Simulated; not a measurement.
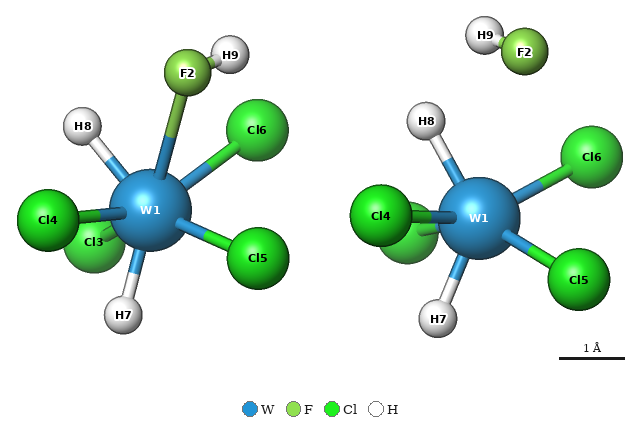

Two geometries of WH$_{3}$Cl$_{4}$F, drawn at one scale. One is the start of a relaxation, the other its converged end. The picture is a ball-and-stick view, seen from a free direction.

The calculation used RKS B3LYP-D4/def2-SVP. Settings: no spin polarisation; force threshold 0.03 eV/Å; at most 50 steps.

Question: Which geometry has the lower energy?

Answer: The left one is the relaxed one. The run was meant to prepare an end point of a later path (reaction) calculation, from a guessed geometry; whether the relaxed structure still is that end point isn't judged here. The atom that moves furthest after the best rigid fit is H9 (1.05 Å). Largest moves by element: H 1.05 Å, Cl 0.47 Å, F 0.43 Å, W 0.19 Å. Among the contacts that change: W1–F2 3.044 → 2.583 Å, W1–H9 2.941 → 2.795 Å, W1–Cl6 2.312 → 2.377 Å, W1–H8 1.712 → 1.684 Å. Among the angles between lasting bonds that change: Cl3–W1–Cl5 145.4° → 139.7°, Cl5–W1–H8 136.4° → 141.1°, H7–W1–H8 128.5° → 125.9°. Over 20 accepted moves (25 points after the start) the energy falls by 0.188 eV. Largest force component: 0.3 eV/Å at the start, 0.0092 eV/Å at the end. The line search rejected the trial steps at points 1, 11, 13, 20, 24 of the run, counted from 0. Cost: 36 s on 4 threads of AMD EPYC 9R45 96-Core Processor (Zen 5), on a shared host, peak memory 0.42 GiB.
